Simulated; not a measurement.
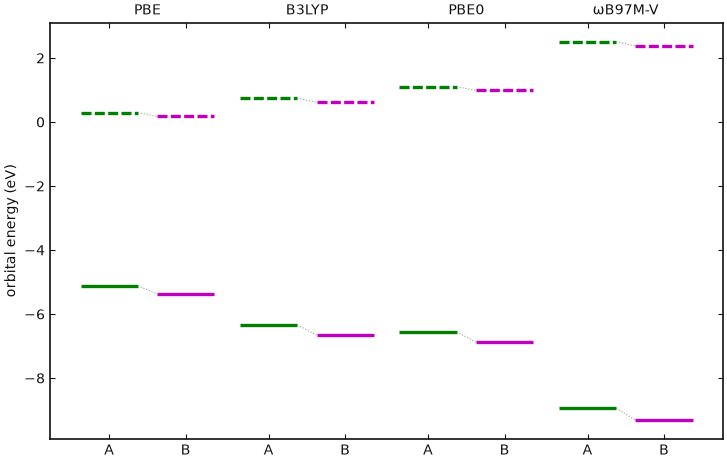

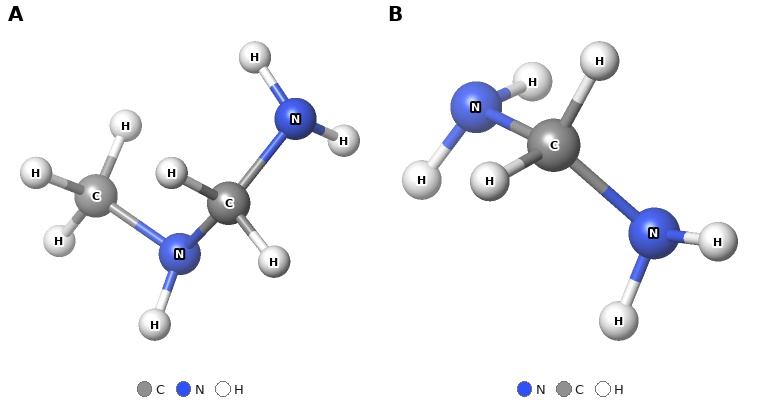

One change: A, C₂H₈N₂ (SMILES CNCN), becomes B, CH₆N₂ (SMILES NCN). CH₃ on N is replaced by H. HOMO (solid) and LUMO (dashed) computed in def2-TZVPP at PBE0-D4/def2-TZVP geometries, both minima by their frequencies, gas phase. Empty levels above zero depend strongly on the basis.

Question: What does the change do to HOMO and LUMO?

Answer: PBE: the HOMO falls by 0.25 eV, the LUMO falls by 0.11 eV, and the separation goes from 5.41 to 5.55 eV. B3LYP: the HOMO falls by 0.31 eV, the LUMO falls by 0.13 eV, and the separation goes from 7.09 to 7.27 eV. PBE0: the HOMO falls by 0.33 eV, the LUMO falls by 0.11 eV, and the separation goes from 7.66 to 7.88 eV. ωB97M-V: the HOMO falls by 0.37 eV, the LUMO falls by 0.14 eV, and the separation goes from 11.45 to 11.69 eV.

Question: Do the functionals agree on the effect?

Answer: They agree on the direction for both levels; the HOMO shift lies between −0.37 and −0.25 eV and the LUMO shift between −0.14 and −0.11 eV, while the separations themselves differ by up to 6.1 eV between functionals.

Note: one conformer of each flexible molecule.
